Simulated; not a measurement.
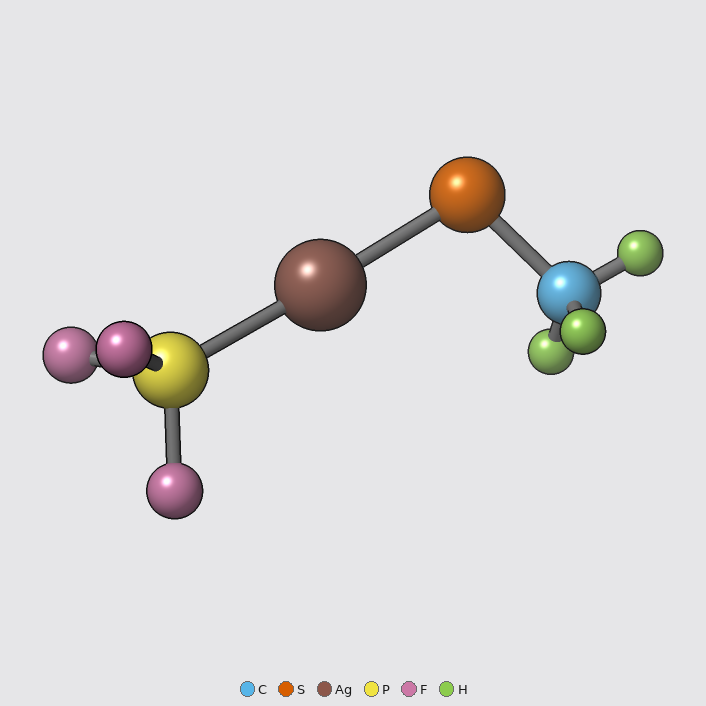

The picture shows the input geometry.

The calculation was set up as follows.

```yaml
crystal:
  periodic: [false, false, false]
  atoms:
    - {symbol: C, position_ang: [0.485597, -2.179298, 1.550096]}
    - {symbol: S, position_ang: [1.680107, -1.363531, 0.443645]}
    - {symbol: Ag, position_ang: [0.514487, 0.383388, -0.497961]}
    - {symbol: P, position_ang: [-0.590098, 2.146654, -1.481869]}
    - {symbol: F, position_ang: [-0.582488, 2.262067, -3.026996]}
    - {symbol: F, position_ang: [-0.166447, 3.593683, -1.123699]}
    - {symbol: F, position_ang: [-2.113331, 2.253965, -1.220486]}
    - {symbol: H, position_ang: [-0.371663, -2.570565, 1.002950]}
    - {symbol: H, position_ang: [1.005121, -3.016863, 2.017863]}
    - {symbol: H, position_ang: [0.138705, -1.509500, 2.336457]}
basis:
  gaussian: {orbitals: def2-SVP}
hamiltonian: {xc: {name: PBE}}
correlation: {method: rpa}
md: {timestep: 0.5 fs, n_steps: 30, ensemble: nvt_nose_hoover, temperature: 500, initial_velocities: maxwell_boltzmann, seed: 294}
```

It was started with:

```sh
dft run in.yaml --threads 2 --pin off --events-out ev --progress --plain --max-ram 32768MiB --backend cpu
```

Output:

```
Error: forces are implemented only for Hartree–Fock and Kohn–Sham states of molecules, for MP2, coupled cluster and FCI on these and for active spaces without a correction or with SC-NEVPT2: ask for no forces
```

The input was rejected before any iteration.

Time and hardware: the run behind this (10 atoms in its input) lasted 0.05 s of wall time on 2 threads of AMD EPYC 7R13. The host was shared, and the program was a development build.
